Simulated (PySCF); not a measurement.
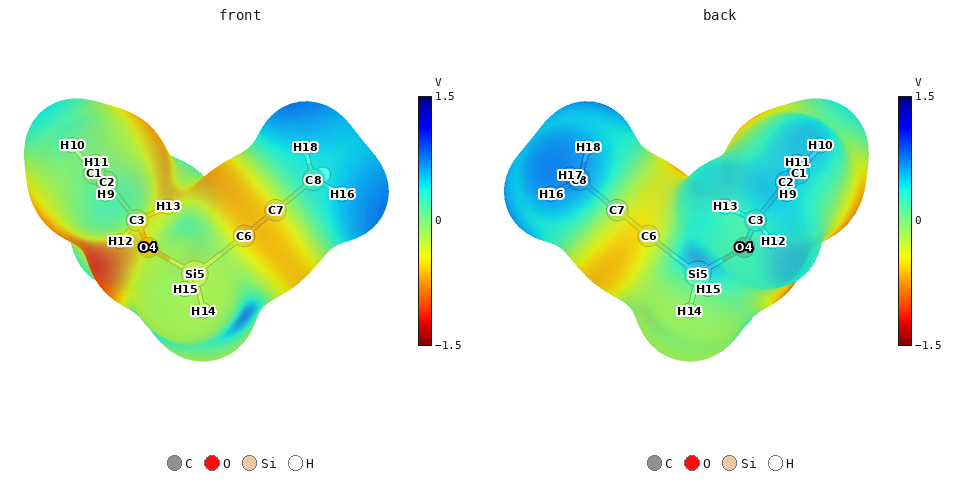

Figure 1: C$_{6}$H$_{10}$OSi (SMILES C=CCO[SiH2]C#CC). The molecular electrostatic potential painted on the density surface at 0.001 e/bohr³, seen from the front and from behind; red is negative and blue positive.

Geometry: GFN2-xTB.

These are results of PySCF, CAM-B3LYP/def2-SVPD, SCF density, gas phase, not measurements.

```xyz
18

C    -2.5106    1.4061    0.9543
C    -2.6323    0.3798    0.1354
C    -1.6809   -0.7784    0.0807
O    -0.6958   -0.6935    1.0600
Si    0.8604   -1.1493    1.0171
C     1.7323   -0.4269   -0.4476
C     2.2641    0.0550   -1.4162
C     2.9177    0.6270   -2.5728
H    -1.6948    1.4592    1.6547
H    -3.2151    2.2196    0.9592
H    -3.4469    0.3108   -0.5734
H    -2.2436   -1.7145    0.2198
H    -1.2292   -0.8156   -0.9218
H     0.9986   -2.6090    0.9035
H     1.3072   -0.5867    2.2835
H     3.9984    0.6174   -2.4303
H     2.6739    0.0494   -3.4647
H     2.5880    1.6558   -2.7177
```

### Which sites attract a positive test charge, and which a negative one?

A positive charge is drawn to the negative regions and a negative charge to the positive ones. The most negative region (about −1.1 V) lies over O4, the most positive (about +0.8 V) over Si5, H16, H17 and H18. O4 is a likely acceptor of a hydrogen bond.

### How polar is the molecule by this calculation?

Its dipole moment is 2.28 D.

Run time: the TDDFT CAM-B3LYP/def2-SVPD run behind this (18 atoms in its input) took 83 s of wall time on one thread of Arm Neoverse V2, with a peak memory of 1.2 GiB. The host was shared, so the time is rough.
